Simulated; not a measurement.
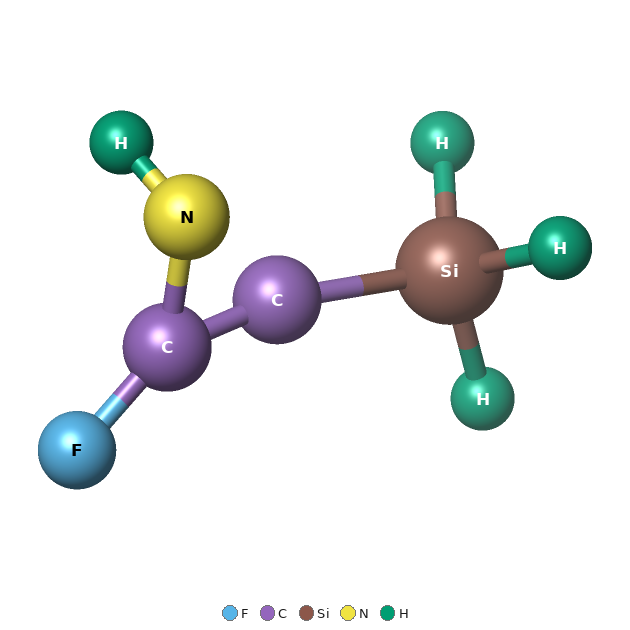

The picture shows the input geometry.

The calculation was set up as follows.

```yaml
crystal:
  periodic: [false, false, false]
  atoms:
    - {symbol: F, position_ang: [1.937676, -2.005874, 0.429679]}
    - {symbol: C, position_ang: [1.315572, -0.876153, 0.299195]}
    - {symbol: C, position_ang: [0.212297, -0.261172, 0.099940]}
    - {symbol: Si, position_ang: [-1.405315, 0.347204, -0.472896]}
    - {symbol: N, position_ang: [1.732994, 0.439044, 0.268219]}
    - {symbol: H, position_ang: [-2.284477, -0.831767, -0.668421]}
    - {symbol: H, position_ang: [-1.990435, 1.251299, 0.548407]}
    - {symbol: H, position_ang: [-1.241806, 1.093489, -1.745558]}
    - {symbol: H, position_ang: [1.812095, 0.797728, 1.224434]}
basis:
  gaussian: {orbitals: def2-SVP}
hamiltonian: {xc: {name: BLYP}}
md: {timestep: 1 fs, n_steps: 50, ensemble: nvt_nose_hoover, temperature: 1500, initial_velocities: maxwell_boltzmann, seed: 445}
```

It was started with:

```sh
dft run in.yaml --threads 2 --pin off --events-out ev --progress --plain --max-ram 4352MiB
```

Output (its end):

```
mean field -14210.13641380 eV, -522.2128812306 hartree, gradient 1.7e-5 eV, S^2 0.000000; 1 other end points of the search recorded, 0 dependent functions left out
the calculation of the forces begins
reference -14210.13673694 eV, -522.2128931058 hartree; 23, 23 occupied and 71, 71 virtual orbitals, 1064 factors
md step    50: t =    50.00 fs  T =   856.7 K  F+E_penalty+E_count = -14210.13641380 eV  E_kin = 0.775146 eV  conserved = -14209.43652845 eV  (30 SCF iters)
Total energy: -14210.13673694 eV, -522.2128931058 hartree
Atom 0 at     1.834255    -1.958255     0.155363 Å, force     0.015187     0.747557     0.393916 eV/Å
Atom 1 at     1.317398    -0.701680     0.394736 Å, force     0.909481    -0.667835    -0.657806 eV/Å
Atom 2 at     0.067969    -0.305785     0.387641 Å, force    -0.537895     0.362442     0.258874 eV/Å
Atom 3 at    -1.437358     0.248273    -0.554757 Å, force     2.620594     4.013665     1.464315 eV/Å
Atom 4 at     1.996046     0.469999     0.492915 Å, force    -0.266673    -0.546139    -0.090240 eV/Å
Atom 5 at    -2.605530     0.305148     0.228501 Å, force    -1.556449    -0.113258     0.977364 eV/Å
Atom 6 at    -1.091291     1.831639    -0.950898 Å, force    -0.478217    -1.856062     0.207302 eV/Å
Atom 7 at    -1.472697    -0.608095    -1.609024 Å, force    -0.390304    -1.904747    -2.621589 eV/Å
Atom 8 at     2.349592     0.663465     1.452382 Å, force    -0.315723    -0.035623     0.067864 eV/Å
Dipole moment:    -0.282395     0.029021     0.095794 e Å
```

The run converged.

The run behind this (9 atoms in its input) took 73 s (wall time) on 2 threads of Arm Neoverse V1. The host was shared, so the time is rough. The program was a development build.
